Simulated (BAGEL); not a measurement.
**One shape, several levels: BPNH7 (SMILES [NH3+][BH2-]P)**

Wanted: a comparison of 4 runs (B3LYP/6-31G*, B3LYP/6-311+G**, PBE0/6-311+G**, RI-MP2/6-311+G**) of BPNH7. 

The results are computed with BAGEL 1.2.2.

## (1) The structure to begin with

The species is BPNH7 (10 atoms), meant as a singlet with charge 0. As SMILES, `[NH3+][BH2-]P`. The shape is that of a GFN2-xTB optimisation. This is one conformer, not always the lowest.

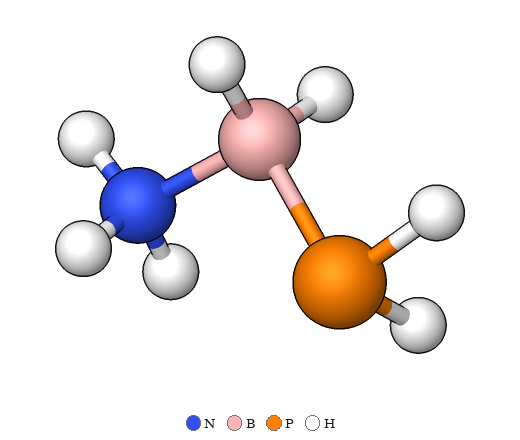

The structure, seen from a chosen angle (nitrogen blue, boron pink, phosphorus orange, hydrogen white).

## (2) The energy at B3LYP/6-31G(d) (density fitting with qzvpp-jkfit, spherical functions) (run 1)

input.json reads:

```json
{ "bagel": [

{
  "title": "molecule",
  "basis": "6-31gs.json",
  "df_basis": "qzvpp-jkfit",
  "angstrom": true,
  "geometry": [
    { "atom": "N", "xyz": [   -1.205340,    0.288570,   -0.473840 ] },
    { "atom": "B", "xyz": [    0.259850,   -0.450100,   -0.378530 ] },
    { "atom": "P", "xyz": [    1.285310,    0.698220,    0.863380 ] },
    { "atom": "H", "xyz": [   -1.805880,   -0.193830,   -1.135170 ] },
    { "atom": "H", "xyz": [   -1.052860,    1.247910,   -0.772380 ] },
    { "atom": "H", "xyz": [   -1.631090,    0.289680,    0.448410 ] },
    { "atom": "H", "xyz": [    0.071350,   -1.547370,    0.031540 ] },
    { "atom": "H", "xyz": [    0.734410,   -0.404510,   -1.466870 ] },
    { "atom": "H", "xyz": [    2.453360,   -0.033660,    0.829700 ] },
    { "atom": "H", "xyz": [    0.890880,    0.105090,    2.053750 ] }
  ]
},
{ "title": "ks", "xc_func": "b3lyp" },
{ "title": "print", "file": "orbitals.molden", "orbitals": true }

]}
```

The basis set 6-31G* is read from a file made from the Basis Set Exchange's data (not shown).

Launch:

```
$ BAGEL_NUM_THREADS=1 BAGEL input.json > input.out
```

The log of the run:

```text
* using 1 threads per process

  ===============================================================
  ===============================================================

  *** Geometry ***

  { "atom" : "N", "xyz" : [     -2.277762,      0.545318,     -0.895428 ] },
  { "atom" : "B", "xyz" : [      0.491045,     -0.850566,     -0.715318 ] },
  { "atom" : "P", "xyz" : [      2.428884,      1.319445,      1.631552 ] },
  { "atom" : "H", "xyz" : [     -3.412619,     -0.366286,     -2.145160 ] },
  { "atom" : "H", "xyz" : [     -1.989617,      2.358208,     -1.459587 ] },
  { "atom" : "H", "xyz" : [     -3.082313,      0.547416,      0.847372 ] },
  { "atom" : "H", "xyz" : [      0.134832,     -2.924106,      0.059602 ] },
  { "atom" : "H", "xyz" : [      1.387834,     -0.764413,     -2.771983 ] },
  { "atom" : "H", "xyz" : [      4.636178,     -0.063608,      1.567906 ] },
  { "atom" : "H", "xyz" : [      1.683519,      0.198591,      3.881025 ] },

  Number of auxiliary basis functions:      406

  Since a DF basis is specified, we compute 2- and 3-index integrals:
    o Being stored without compression. Storage requirement is 0.012 GB

  Number of basis functions:       60
  Number of electrons      :       34

    * METHOD: MOLECULE                             0.14

  *** Kohn-Sham DFT ***

    * Removing 18582 points whose weight is below 1.00e-10
    * Grid points: 130478

  === Nuclear Repulsion ===
   106.3007766183

       - DIIS with orbital gradients will be used.

  === KS iteration (b3lyp / 6-31gs.json) ===
      0       -405.65197403          0.13297071           0.29
      1       -407.30180849          0.14344009           0.28
      2       -411.83023499          0.13157460           0.28
      3       -424.10232781          0.05334390           0.29
      4       -424.86471333          0.02635797           0.29
      5       -425.15509414          0.00592363           0.28
      6       -425.15899076          0.00361784           0.28
      7       -425.16420028          0.00088459           0.28
      8       -425.16448614          0.00031752           0.28
      9       -425.16451363          0.00005629           0.28
     10       -425.16451504          0.00001012           0.28
     11       -425.16451508          0.00000313           0.28
     12       -425.16451508          0.00000121           0.28
     13       -425.16451508          0.00000032           0.28
     14       -425.16451508          0.00000007           0.28
     15       -425.16451508          0.00000002           0.28
     16       -425.16451508          0.00000001           0.28
    * SCF iteration converged.

    * Permanent dipole moment:
           (    2.117230,    -0.236225,     0.476510) a.u.

    * METHOD: KS                                   5.33

    * METHOD: PRINT                                0.01

  ===============================================================
```

Wall time 5.7 s (1 thread of Arm Neoverse V2, shared host); peak memory 0.38 GiB.

## (3) The energy at B3LYP/6-311+G(d,p) (density fitting with qzvpp-jkfit) (run 2)

job.json reads:

```json
{ "bagel" : [

{
  "title" : "molecule",
  "basis" : "6-311+gss.json",
  "df_basis" : "qzvpp-jkfit",
  "angstrom" : true,
  "geometry" : [
    { "atom" : "N", "xyz" : [   -1.205340,    0.288570,   -0.473840 ] },
    { "atom" : "B", "xyz" : [    0.259850,   -0.450100,   -0.378530 ] },
    { "atom" : "P", "xyz" : [    1.285310,    0.698220,    0.863380 ] },
    { "atom" : "H", "xyz" : [   -1.805880,   -0.193830,   -1.135170 ] },
    { "atom" : "H", "xyz" : [   -1.052860,    1.247910,   -0.772380 ] },
    { "atom" : "H", "xyz" : [   -1.631090,    0.289680,    0.448410 ] },
    { "atom" : "H", "xyz" : [    0.071350,   -1.547370,    0.031540 ] },
    { "atom" : "H", "xyz" : [    0.734410,   -0.404510,   -1.466870 ] },
    { "atom" : "H", "xyz" : [    2.453360,   -0.033660,    0.829700 ] },
    { "atom" : "H", "xyz" : [    0.890880,    0.105090,    2.053750 ] }
  ]
},
{
  "title" : "ks",
  "xc_func" : "b3lyp"
},
{
  "title" : "print",
  "file" : "orbitals.molden",
  "orbitals" : true
}

]}
```

The basis set 6-311+G** is read from a file made from the Basis Set Exchange's data (not shown).

Launch:

```
$ BAGEL_NUM_THREADS=1 BAGEL job.json > job.out
```

The log of the run:

```text
* using 1 threads per process

  ===============================================================
  ===============================================================

  *** Geometry ***

  { "atom" : "N", "xyz" : [     -2.277762,      0.545318,     -0.895428 ] },
  { "atom" : "B", "xyz" : [      0.491045,     -0.850566,     -0.715318 ] },
  { "atom" : "P", "xyz" : [      2.428884,      1.319445,      1.631552 ] },
  { "atom" : "H", "xyz" : [     -3.412619,     -0.366286,     -2.145160 ] },
  { "atom" : "H", "xyz" : [     -1.989617,      2.358208,     -1.459587 ] },
  { "atom" : "H", "xyz" : [     -3.082313,      0.547416,      0.847372 ] },
  { "atom" : "H", "xyz" : [      0.134832,     -2.924106,      0.059602 ] },
  { "atom" : "H", "xyz" : [      1.387834,     -0.764413,     -2.771983 ] },
  { "atom" : "H", "xyz" : [      4.636178,     -0.063608,      1.567906 ] },
  { "atom" : "H", "xyz" : [      1.683519,      0.198591,      3.881025 ] },

  Number of auxiliary basis functions:      406

  Since a DF basis is specified, we compute 2- and 3-index integrals:
    o Being stored without compression. Storage requirement is 0.044 GB

  Number of basis functions:      116
  Number of electrons      :       34

    * METHOD: MOLECULE                             0.19

  *** Kohn-Sham DFT ***

    * Removing 18582 points whose weight is below 1.00e-10
    * Grid points: 130478

  === Nuclear Repulsion ===
   106.3007766183

       - DIIS with orbital gradients will be used.

  === KS iteration (b3lyp / 6-311+gss.json) ===
      0       -333.90715634          0.28819598           0.56
      1       -285.03302617          0.17559804           0.54
      2       -316.36562881          0.22793940           0.54
      3       -403.20369848          0.16851956           0.54
      4       -384.01371119          0.18488268           0.54
      5       -414.37358721          0.10012136           0.55
[... 13 lines of this table left out ...]
     19       -425.23383734          0.00000002           0.54
     20       -425.23383734          0.00000001           0.55
    * SCF iteration converged.

    * Permanent dipole moment:
           (    2.036306,    -0.250579,     0.457579) a.u.

    * METHOD: KS                                  12.16

    * METHOD: PRINT                                0.02

  ===============================================================
```

It took 13 s on 1 thread of Arm Neoverse V2, shared host; peak memory 0.66 GiB.

Run 3 isn't shown in full; the table further down has it.

## (4) The energy at RI-MP2/6-311+G(d,p) (density fitting with qzvpp-jkfit) (run 4)

job.json: that of step 3 with these lines changed.

```diff
@@ -20,11 +20,4 @@
 },
-{
-  "title" : "ks",
-  "xc_func" : "b3lyp"
-},
-{
-  "title" : "print",
-  "file" : "orbitals.molden",
-  "orbitals" : true
-}
+{ "title" : "hf" },
+{ "title" : "mp2", "ncore" : 7 }
```

The basis set 6-311+G** is read from a file made from the Basis Set Exchange's data (not shown).

Launch:

```
$ BAGEL_NUM_THREADS=1 BAGEL job.json > job.out
```

The log of the run:

```text
* using 1 threads per process

  ===============================================================
  ===============================================================

  *** Geometry ***

  { "atom" : "N", "xyz" : [     -2.277762,      0.545318,     -0.895428 ] },
  { "atom" : "B", "xyz" : [      0.491045,     -0.850566,     -0.715318 ] },
  { "atom" : "P", "xyz" : [      2.428884,      1.319445,      1.631552 ] },
[... 6 lines of this table left out ...]
  { "atom" : "H", "xyz" : [      1.683519,      0.198591,      3.881025 ] },

  Number of auxiliary basis functions:      406

  Since a DF basis is specified, we compute 2- and 3-index integrals:
    o Being stored without compression. Storage requirement is 0.044 GB

  Number of basis functions:      116
  Number of electrons      :       34

    * METHOD: MOLECULE                             0.19

  *** RHF ***

  === Nuclear Repulsion ===
   106.3007766183

      * DIIS with orbital gradients will be used.

  === RHF iteration (6-311+gss.json) ===
      0       -423.76296864          0.02245172           0.07
      1       -423.92217325          0.01249538           0.07
      2       -423.97169283          0.00172292           0.07
[... 9 lines of this table left out ...]
     12       -423.97422962          0.00000001           0.07
    * SCF iteration converged.

    * Permanent dipole moment:
           (    2.104307,    -0.246294,     0.491109) a.u.

    * METHOD: HF                                   1.14

  *** RHF ***

  === Nuclear Repulsion ===
   106.3007766183

      * DIIS with orbital gradients will be used.

  === RHF iteration (6-311+gss.json) ===
      0       -423.97422962          0.00000000           0.07
    * SCF iteration converged.

    * Permanent dipole moment:
           (    2.104307,    -0.246294,     0.491109) a.u.

  === DF-MP2 calculation ===

    * freezing 7 orbitals
    * 3-index integral transformation done
    * assembly done

      MP2 correlation energy:   -0.4361361131      0.06

      MP2 total energy:       -424.4103657282

    * METHOD: MP2                                  0.23

  ===============================================================
```

It took 1.8 s on 1 thread of Arm Neoverse V2, shared host; peak memory 0.13 GiB.

## (5) Overview of the runs

```csv
run,level,frozen core orbitals,energy (Eh),dipole moment (D),HOMO energy (eV),LUMO energy (eV),wall time
1,"B3LYP/6-31G* (density fitting with qzvpp-jkfit, spherical functions)",–,-425.164515,5.55,-5.58,0.44,5.7 s
2,B3LYP/6-311+G** (density fitting with qzvpp-jkfit),–,-425.233837,5.34,-5.90,-1.05,13 s
3,PBE0/6-311+G** (density fitting with qzvpp-jkfit),–,-424.966736,5.35,-6.09,-0.74,13 s
4,RI-MP2/6-311+G** (density fitting with qzvpp-jkfit),7,-424.410366,–,–,–,1.8 s
```

## (6) Summary of results

```
                                          quantity          value
                               run 4: total energy  -424.41037 Eh
run 4: correlation energy (7 core orbitals frozen)     -436.1 mEh
```

**Reading.** Over runs 1, 2, 3 the dipole moment (its size) runs from 5.34 D (B3LYP/6-311+G**) to 5.55 D (B3LYP/6-31G*). Over runs 1, 2, 3 the HOMO–LUMO gap runs from 4.85 eV (B3LYP/6-311+G**) to 6.02 eV (B3LYP/6-31G*). Totals of different functionals can't be ranked against each other. All runs together took 33 s, the longest 13 s.
